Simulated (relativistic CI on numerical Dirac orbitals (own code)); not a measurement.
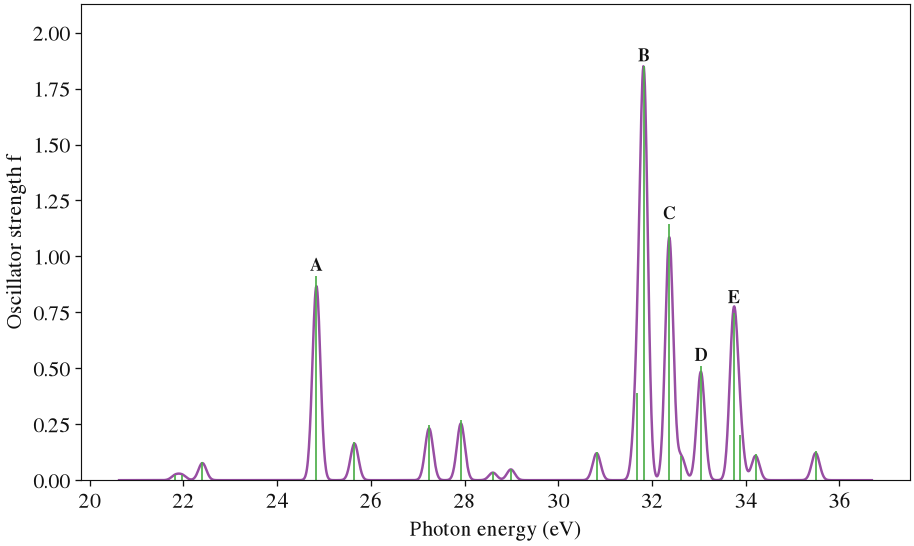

The plot shows absorption lines from the lowest level (oscillator strengths f) for Ac⁵⁺ (actinium, Z = 89). The calculation used relativistic configuration interaction, KLI exchange-only orbitals, Breit term, model QED, valence Slater integrals scaled by 0.85, a P86 correlation estimate for each configuration (radial Dirac CI code). The envelope is a Gaussian of full width 0.2 eV, scaled to the tallest stick.

Levels without a good LS label are named by their open jj subshells in square brackets.

Which transitions are the lettered lines?

Answer. A: 6s² 6p³ 6d [6p₃/₂ 6d₅/₂] J = 3 ← 6s² 6p⁴ [(6p₃/₂)²] J = 2, 24.84 eV, f = 0.91; B: 6s² 6p³ 6d ³D°₃ ← 6s² 6p⁴ [(6p₃/₂)²] J = 2, 31.83 eV, f = 1.8; C: 6s² 6p³ 6d [6p₁/₂ (6p₃/₂)² 6d₃/₂] J = 2 ← 6s² 6p⁴ [(6p₃/₂)²] J = 2, 32.37 eV, f = 1.1; D: 6s² 6p³ 6d [6p₁/₂ (6p₃/₂)² 6d₅/₂] J = 2 ← 6s² 6p⁴ [(6p₃/₂)²] J = 2, 33.04 eV, f = 0.51; E: 6s² 6p³ 6d J = 1 (odd, mixed, level 70) ← 6s² 6p⁴ [(6p₃/₂)²] J = 2, 33.74 eV, f = 0.75. The strongest, B, lies in the extreme ultraviolet region.

Known limits: configurations can be misplaced by up to about 7 % of their energy; low levels that differ in the count of f electrons can be misplaced by several ten thousand cm⁻¹; only a limited list of configurations is included, so lower levels can be missing; only lines among the lowest 200 of 2377 levels are drawn, so those from 6s² 6p² 5f 6d, 6s² 6p³ 6f, 6s 6p⁴ 6d and 6s² 6p² 6d² are incomplete.

Time and hardware: the calculation behind this took 2.1 s of wall time on one thread of Intel Xeon 6975P-C (Granite Rapids). The host was shared with other jobs.
